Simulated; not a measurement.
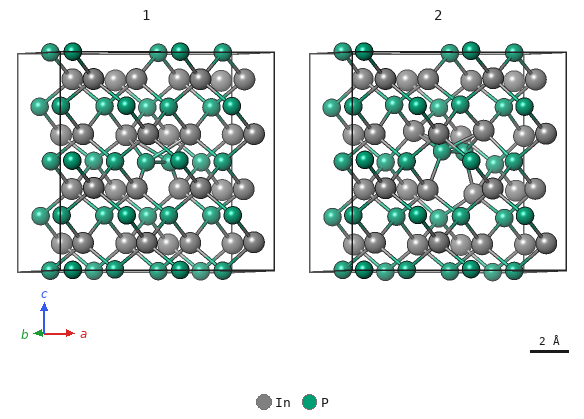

Two geometries of a defect cell of composition In32P33, drawn at one scale. One is the start of a relaxation, the other its converged end. The picture is a ball-and-stick view of the cell of the calculation (origin shifted), seen from a free direction.

The calculation used DFT, PBEsol, PAW, plane waves. (plane-wave cutoff 420 eV; k-point mesh 1 × 1 × 1; mesh shifted by (0.25, 0.25, 0.25); collinear spin; atoms relaxed in a fixed cell; force threshold 0.03 eV/Å; at most 80 steps)

### Which geometry has the lower energy?

Structure 2 is the relaxed one. The atoms of the start lie slightly off their symmetric places, so part of the fall in energy undoes that. A P atom moves most: 0.71 Å along [1 1 2]. Largest moves by element: P 0.71 Å, In 0.41 Å. The lattice vectors keep their values. Some distances before and after: In–P 1.703 → 2.516 Å, In–P 1.690 → 2.450 Å, In–P 2.821 → 2.599 Å, In–P 2.776 → 2.951 Å. Bond angles that change, for instance: In–P–In 95.3° → 120.9°, P–In–P 130.9° → 111.8°, P–In–P 130.2° → 112.1°. The energy falls by 16.608 eV per cell of the calculation in 9 geometry steps. Largest force component: 29 eV/Å at the start, 0.018 eV/Å at the end. Cost: 23 s on 1 × NVIDIA GB300 Max-Q with 8 threads of Arm Neoverse-V2, peak memory 2.2 GiB.
